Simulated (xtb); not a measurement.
**C2H6Ge2 (SMILES C#[C][GeH2][GeH3]) at GFN1-xTB**

What is the energy change on altering one bond length of C2H6Ge2 at GFN1-xTB? 

The results are computed with xtb 6.7.1.

5 further runs of the same task are left out: 5 set aside as unsound or not needed.

## (1) The molecule

The species is C2H6Ge2 (10 atoms), meant as a singlet with charge 0. As SMILES, `C#[C][GeH2][GeH3]`. The shape comes from GFN2-xTB, which is rough for such elements, and wasn't checked as a minimum.

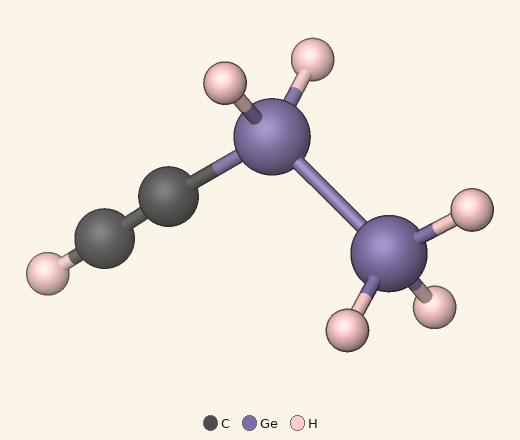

Viewed from a chosen angle; carbon dark grey, germanium purple, hydrogen pink.

## (2) Energy and gradient at GFN1-xTB

input.inp

```
$chrg 0
$spin 0
$end
```

struc.xyz

```xyz
10

C     -1.52934000     1.12226000    -2.06688000
C     -0.59284000     0.92218000    -1.33818000
Ge     0.82539000     0.54728000    -0.13220000
Ge     0.22642000    -1.17359000     1.39114000
H     -2.33498000     1.31497000    -2.71770000
H      1.14764000     1.85700000     0.53995000
H      2.02405000     0.21548000    -0.98390000
H     -0.10638000    -2.46800000     0.71519000
H     -0.97351000    -0.83496000     2.22306000
H      1.31355000    -1.50260000     2.36952000
```

On the command line:

```bash
$ xtb struc.xyz --gfn 1 --json --grad --input input.inp | tee xtb.out
```

Log:

```text
* xtb version 6.7.1
[...]
          :  # basis functions                  40          :
[...]
          :  # electrons                        22          :
[...]
          :  Hamiltonian                  GFN1-xTB          :
[...]
          :  net charge                          0          :
          :  unpaired electrons                  0          :
[...]
   *** convergence criteria satisfied after 13 iterations ***
[...]
         ::                     SUMMARY                     ::
         :::::::::::::::::::::::::::::::::::::::::::::::::::::
         :: total energy             -10.724843055377 Eh    ::
         :: gradient norm              0.022959603924 Eh/a0 ::
         :: HOMO-LUMO gap              4.414035409672 eV    ::
         ::.................................................::
         :: SCC energy               -10.904774729840 Eh    ::
         :: -> electrostatic           0.030353823030 Eh    ::
         :: repulsion energy           0.183212735215 Eh    ::
         :: dispersion energy         -0.003281060753 Eh    ::
         :: halogen bond corr.         0.000000000000 Eh    ::
         :: add. restraining           0.000000000000 Eh    ::
         :: total charge              -0.000000000000 e     ::
         :::::::::::::::::::::::::::::::::::::::::::::::::::::
[...]
        11        2.0000           -0.4408110             -11.9951 (HOMO)
        12                         -0.2785982              -7.5810 (LUMO)
[...]
     #   Z sym  total        # sym  WBO       # sym  WBO       # sym  WBO
 ---------------------------------------------------------------------------
     1   6 C    3.979 --     2 C    2.787     5 H    0.966     3 Ge   0.166
     2   6 C    3.941 --     1 C    2.787     3 Ge   1.024
     3  32 Ge   4.177 --     2 C    1.024     4 Ge   1.017     7 H    0.854
                             6 H    0.854     1 C    0.166
     4  32 Ge   3.953 --     3 Ge   1.017    10 H    0.882     8 H    0.874
                             9 H    0.874
     5   1 H    0.986 --     1 C    0.966
     6   1 H    0.998 --     3 Ge   0.854
     7   1 H    0.998 --     3 Ge   0.854
     8   1 H    0.997 --     4 Ge   0.874
     9   1 H    0.997 --     4 Ge   0.874
    10   1 H    0.991 --     4 Ge   0.882
 ---------------------------------------------------------------------------
[...]
          | TOTAL ENERGY              -10.724843055377 Eh   |
          | GRADIENT NORM               0.022959603924 Eh/α |
          | HOMO-LUMO GAP               4.414035409672 eV   |
           -------------------------------------------------
[...]
```

Standard error:

```text
normal termination of xtb
```

Wall time 0.038 s (1 thread of AMD EPYC 9R14 (Zen 4), shared host).

## (3) The distorted shape, same level

detailed.inp

```
$chrg 0
$spin 0
$end
```

mol.xyz

```xyz
10

C     -2.48824     1.38769    -1.38554
C     -1.55174     1.18761    -0.65684
Ge    -0.13352     0.81271     0.54914
Ge    -0.73248    -0.90816     2.07248
H     -3.29388     1.58040    -2.03636
H      0.18874     2.12243     1.22129
H      2.02405     0.21548    -0.98390
H     -1.06528    -2.20257     1.39653
H     -1.93242    -0.56953     2.90440
H      0.35464    -1.23717     3.05086
```

On the command line:

```bash
$ xtb mol.xyz --grad --input detailed.inp --gfn 1 > run.log
```

Log:

```text
* xtb version 6.7.1
[...]
          :  # basis functions                  40          :
[...]
          :  # electrons                        22          :
[...]
          :  Hamiltonian                  GFN1-xTB          :
[...]
          :  net charge                          0          :
          :  unpaired electrons                  0          :
[...]
   *** convergence criteria satisfied after 14 iterations ***
[...]
         ::                     SUMMARY                     ::
         :::::::::::::::::::::::::::::::::::::::::::::::::::::
         :: total energy             -10.641357536824 Eh    ::
         :: gradient norm              0.042689367812 Eh/a0 ::
         :: HOMO-LUMO gap              2.083581865767 eV    ::
         ::.................................................::
         :: SCC energy               -10.814088051791 Eh    ::
         :: -> electrostatic           0.024133278945 Eh    ::
         :: repulsion energy           0.176220679366 Eh    ::
         :: dispersion energy         -0.003490164399 Eh    ::
         :: halogen bond corr.         0.000000000000 Eh    ::
         :: add. restraining           0.000000000000 Eh    ::
         :: total charge               0.000000000000 e     ::
         :::::::::::::::::::::::::::::::::::::::::::::::::::::
[...]
        11        2.0000           -0.4165107             -11.3338 (HOMO)
        12                         -0.3399405              -9.2503 (LUMO)
[...]
     #   Z sym  total        # sym  WBO       # sym  WBO       # sym  WBO
 ---------------------------------------------------------------------------
     1   6 C    3.978 --     2 C    2.790     5 H    0.969     3 Ge   0.154
     2   6 C    3.940 --     1 C    2.790     3 Ge   1.017
     3  32 Ge   3.965 --     4 Ge   1.034     2 C    1.017     6 H    0.857
                             7 H    0.680     1 C    0.154
     4  32 Ge   4.127 --     3 Ge   1.034    10 H    0.893     8 H    0.888
                             9 H    0.873     7 H    0.236
     5   1 H    0.987 --     1 C    0.969
     6   1 H    1.002 --     3 Ge   0.857
     7   1 H    0.976 --     3 Ge   0.680     4 Ge   0.236
     8   1 H    0.996 --     4 Ge   0.888
     9   1 H    0.988 --     4 Ge   0.873
    10   1 H    0.992 --     4 Ge   0.893
 ---------------------------------------------------------------------------
[...]
          | TOTAL ENERGY              -10.641357536824 Eh   |
          | GRADIENT NORM               0.042689367812 Eh/α |
          | HOMO-LUMO GAP               2.083581865767 eV   |
           -------------------------------------------------
[...]
```

Standard error:

```text
normal termination of xtb
```

Run time: 0.043 s. Hardware: 1 thread of AMD EPYC 9R14 (Zen 4), shared host.

## (4) Results

Level: GFN1-xTB.

```
                                                          quantity         value
                                         first shape: total energy  -10.72484 Eh
                                        first shape: dipole moment        0.56 D
                                          first shape: HOMO energy     -12.00 eV
                                          first shape: LUMO energy      -7.58 eV
                                        first shape: HOMO–LUMO gap       4.41 eV
                                    first shape: dispersion energy  -8.61 kJ/mol
                             first shape: largest force on an atom    0.715 eV/Å
                                     distorted shape: total energy  -10.64136 Eh
                                    distorted shape: dipole moment        3.86 D
                                      distorted shape: HOMO energy     -11.33 eV
                                      distorted shape: LUMO energy      -9.25 eV
                                    distorted shape: HOMO–LUMO gap       2.08 eV
                                distorted shape: dispersion energy  -9.16 kJ/mol
                         distorted shape: largest force on an atom    1.625 eV/Å
energy change with the Ge3–H7 bond stretched from 1.507 to 2.713 Å      2.272 eV
```

**Reading.** With the Ge3–H7 bond stretched from 1.507 to 2.713 Å the energy rises by 2.27 eV (52 kcal/mol). The first shape isn't relaxed at this level, so the change isn't measured from a minimum. The largest force (first shape) is 0.72 eV/Å: the shape isn't a stationary point for this species at this level. Mulliken charges (distorted shape) run from -0.11 on H7 to +0.21 on Ge3.
